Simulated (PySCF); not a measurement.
Frequency calculation, with input and output: SiH4S

SiH4S, computed with RKS PBE0-D4/def2-TZVP, density fitting (PySCF 2.14.0).

The geometry comes from this level: PBE0-D4/def2-TZVP.

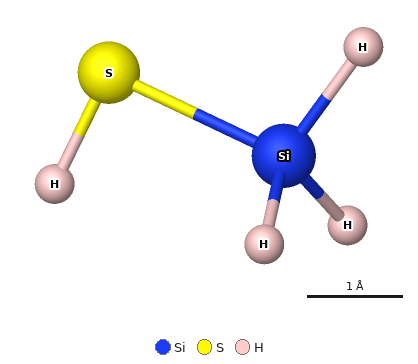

The structure (ball-and-stick view, seen at a tilt). Bond lengths as drawn: H–S 1.34 Å, H–Si 1.48 Å and S–Si 2.14 Å.

Input
```python
import json, numpy as np
from pyscf import gto, scf, dft, mp, cc
EV, BOHR = 27.211386245988, 0.529177210903
mol = gto.M(atom="""
Si -0.867507 -0.549165 0.194398
S 0.596188 0.202294 1.558306
H -0.240290 -1.080833 -1.042117
H -1.719474 0.619014 -0.132555
H -1.690929 -1.619921 0.811250
H 1.224240 -0.976512 1.706431
""", basis="def2-tzvp", charge=0, spin=0, max_memory=8670, verbose=0)
def mean_field(mol, dm=None):
    mf = dft.RKS(mol, xc="pbe0").density_fit()
    mf.conv_tol = 1e-9; mf.grids.level = 4
    mf.kernel(dm0=dm)
    if not mf.converged: mf = mf.newton().run(mf.mo_coeff, mf.mo_occ)
    assert mf.converged
    return mf
def d4(mol):
    from pyscf.dispersion.dftd4 import DFTD4Dispersion
    real = gto.M(atom=[(mol.atom_pure_symbol(i), mol.atom_coord(i)) for i in range(6)], unit='B', charge=mol.charge, spin=None, basis='def2-svp', verbose=0)
    r = DFTD4Dispersion(real, xc="pbe0", atm=True).get_dispersion(grad=True); return r["energy"], r["gradient"]
def energy_and_gradient(mol, dm=None):
    mf = mean_field(mol, dm); e, g = d4(mol)
    return mf, (mf.e_tot + e) * EV, (mf.nuc_grad_method().kernel()[:6] + g) * EV / BOHR
out = {}
from pyscf.hessian import thermo
mf = mean_field(mol); n = mol.natm; h = mf.Hessian().kernel(); x0 = mol.atom_coords()
for i in range(n):
    for a in range(3):
        g = []
        for s in (1, -1):
            x = x0.copy(); x[i, a] += s * 0.005; g.append(d4(mol.set_geom_(x, unit='B', inplace=False))[1])
        h[i, :, a, :] += (g[0] - g[1]) / 0.01
for i in range(n): h[i, i] -= h[i].sum(0)  # translational sum rule: the analytic Hessian lacks the grid's response
w = thermo.harmonic_analysis(mol, h, imaginary_freq=False)['freq_wavenumber']; r = w[w > 0] * 1.239842e-4; T = [298.15, 498.15, 698.15, 898.15]
print("Vibrations: " + " ".join(f"{a:.2f}" for a in w) + f" cm⁻¹, zero-point energy {r.sum() / 2:.6f} eV")
A = [r.sum() / 2 + 8.617333e-5 * t * np.log(1 - np.exp(-r / 8.617333e-5 / t)).sum() for t in T]
out.update(energy=(mf.e_tot + d4(mol)[0]) * EV, converged=True, hessian=(h.transpose(0, 2, 1, 3).reshape(3 * n, -1) * EV / BOHR**2).round(5).tolist(), temperatures=T, free_energy=A)
out['s2'] = mf.spin_square()[0]; out['nelec'] = mol.nelec
print(f"Total energy {out['energy']:.6f} eV, <S^2> {out['s2']:.4f}")
json.dump(out, open("out.json", "w"), default=float)
```

Run on 4 threads of Arm Neoverse V2, 23 GiB of memory available, shared host.

Command:
```bash
OMP_NUM_THREADS=4 python run.py
```

Output
```
Vibrations: 191.07 514.93 536.17 624.70 813.33 923.99 930.89 959.47 2227.00 2231.24 2252.01 2708.50 cm⁻¹, zero-point energy 0.924506 eV
Total energy -18772.167635 eV, <S^2> 0.0000
```

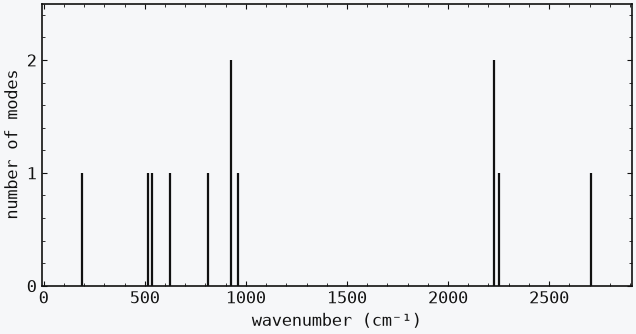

Harmonic vibrational wavenumbers from the force constants; neighbouring modes closer than 11 cm⁻¹ are counted in one stick. 12 modes from 191 to 2708 cm⁻¹, none imaginary.

Summary

```json
{"quantity": "outcome", "value": "converged"}
{"quantity": "total energy", "value": "−18772.1676 eV"}
{"quantity": "wall time", "value": "38 s (CPU time 2.2 min)"}
{"quantity": "peak memory", "value": "1.3 GiB"}
```
